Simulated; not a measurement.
```sh
dft run in.yaml --threads 2 --pin off --events-out ev --progress --plain --max-ram 32768MiB --backend cuda --devices 0, --max-vram 18GiB
```

```yaml
crystal:
  periodic: [false, false, false]
  atoms:
    - {symbol: C, position_ang: [-0.170505, -1.579052, 0.737047]}
    - {symbol: O, position_ang: [-0.655157, -0.606994, -0.161745]}
    - {symbol: Sn, position_ang: [0.417202, 0.912448, -0.736660]}
    - {symbol: O, position_ang: [-0.887897, 2.218410, -1.330549]}
    - {symbol: Br, position_ang: [1.603411, 1.719456, 1.279203]}
    - {symbol: H, position_ang: [0.599203, -2.214306, 0.281067]}
    - {symbol: H, position_ang: [0.244485, -1.135053, 1.649287]}
    - {symbol: H, position_ang: [-1.011332, -2.217061, 1.020651]}
    - {symbol: H, position_ang: [1.497958, 0.610668, -2.005220]}
    - {symbol: H, position_ang: [-1.637359, 2.291486, -0.733100]}
basis:
  gaussian: {orbitals: def2-TZVPP}
correlation: {method: ccsd_t}
```

Work out the structure from the coordinates.

It has 10 atoms: 1 carbon, 5 hydrogen, 1 bromine, 2 oxygen and 1 tin (CH5BrO2Sn). As SMILES it reads `C[O][Sn@@H]([OH])[Br]`. The point group is C1. Coordination: 1 C tetrahedral; 2 O bent; 1 Sn tetrahedral.

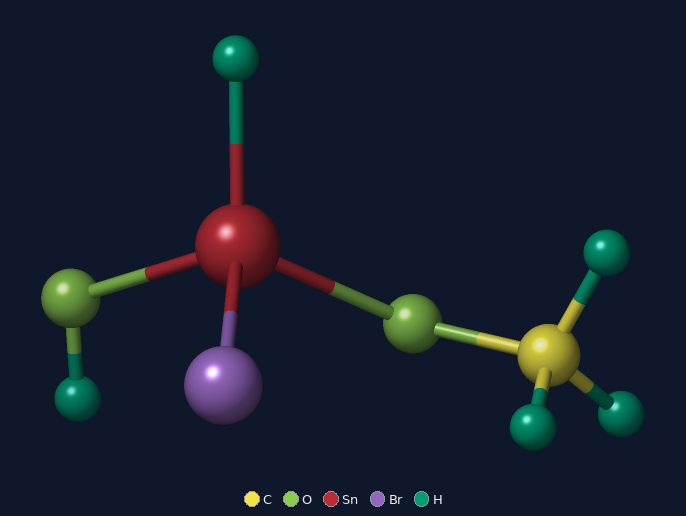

Timing: the CCSD(T)/def2-TZVPP single point behind this (10 atoms in its input) took 5.5 s (wall time) on one NVIDIA H100 GPU, with 2 threads of AMD EPYC 7R13. The host and GPU were shared with other jobs. The program was a development build.
